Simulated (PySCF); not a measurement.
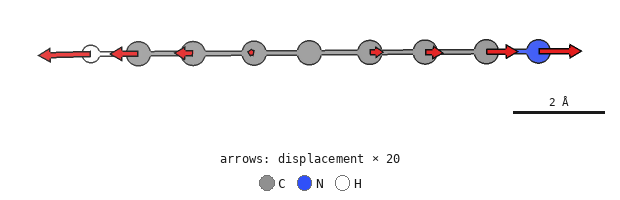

A relaxation of C7HN. The starting structure is drawn; red arrows show the displacements, 20 times their true length. The two geometries are superimposed by the best rigid fit.

The picture is a ball-and-stick view, seen face on.

The start comes from GFN2-xTB.

Method: PySCF, PBE0-D3(BJ)/def2-SVP geometry optimisation, gas phase. 

Q: What happened in the run?

A: After 2 geometry steps the energy has fallen by 0.056 eV. Largest force component: 1.6 eV/Å at the start, 0.015 eV/Å at the end. The atom that moves furthest after the best rigid fit is the H atom (0.059 Å). Largest moves by element: H 0.059 Å, N 0.049 Å, C 0.036 Å. Some distances before and after: C–H 1.049 → 1.075 Å, C–C 1.337 → 1.354 Å, C–C 1.352 → 1.367 Å, C–N 1.152 → 1.165 Å. The run took about 13 core-seconds on a shared host.
